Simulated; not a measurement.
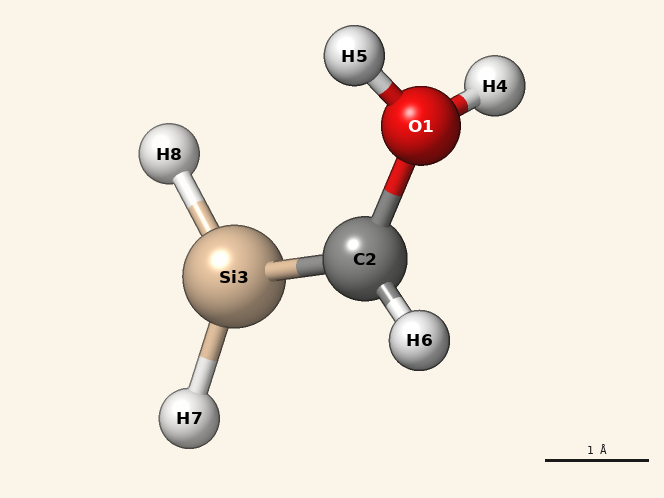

Atoms carry their numbers in the input. Charge +1, singlet. Computed geometry: PBE-D4/def2-SVP optimisation. No frequency run is at hand to confirm it as a minimum.

Give these bond angles: C2–O1–H4, C2–O1–H5, H4–O1–H5, O1–C2–Si3, O1–C2–H6, Si3–C2–H6, C2–Si3–H7, C2–Si3–H8, H7–Si3–H8.

```csv
angle,degrees
C2–O1–H4,116.3
C2–O1–H5,117.0
H4–O1–H5,111.3
O1–C2–Si3,124.6
O1–C2–H6,107.8
Si3–C2–H6,127.6
C2–Si3–H7,116.6
C2–Si3–H8,120.5
H7–Si3–H8,122.9
```

Cost: the run behind this (8 atoms in its input) needed 47 s on 2 threads of Intel Xeon Platinum 8259CL. The host was shared, so the time is rough. The program was a development build.
